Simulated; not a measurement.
# TaSeS: the cost of one run

Method: DFT PBE+D3(BJ), scalar-relativistic, plane waves, PAW.

## Step 1: The structure to begin with

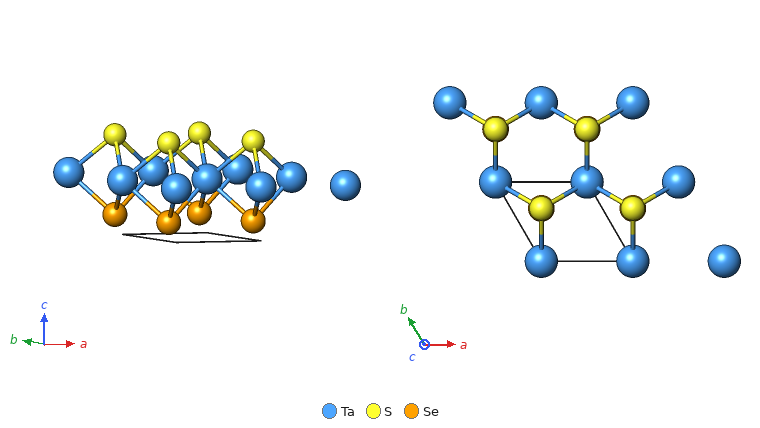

The starting structure, seen from the side (left, normal up) and from above (right) (tantalum blue, sulfur yellow, selenium orange; 2×2 surface cells, with atoms on the cell's edges repeated; the outline under the slab is one cell, and the vacuum is left out).

As a file:

```
Ta S Se
1.0
     3.63572    0.00000    0.00000
    -1.81786    3.14862    0.00000
     0.00000    0.00000   32.00000
Ta S Se
1 1 1
Direct
  0.00000 0.00000 0.50000
  0.33333 0.66667 0.55333
  0.33333 0.66667 0.44667
```

## Step 2: A first look at the start

Along c the cell is not periodic, so the sheet has no images above or below.

input.yaml reads:

```yaml
crystal:
  lattice:
    - [3.6357152, 0.0, 0.0]
    - [-1.8178576, 3.1486217241, 0.0]
    - [0.0, 0.0, 32.0]
  atoms:
    - { symbol: Ta, position: [0.0, 0.0, 0.5] }
    - { symbol: S, position: [0.3333333333, 0.6666666667, 0.5533326353] }
    - { symbol: Se, position: [0.3333333333, 0.6666666667, 0.4466673647] }
  periodic: [true, true, false]
basis:
  ecutwfc: 420
kpoints:
  mp_grid: { grid: [6, 6, 1] }
hamiltonian:
  xc: pbe
  dispersion: d3bj
scf:
  occupations: { method: gaussian, width: 0.1 }
output:
  forces: true
  stress: true
  eigenvalues: true
```

What time and memory should one allow on 1 thread of an Arm CPU, shared host?

About 4.7 s, with a peak of 0.46 GiB.
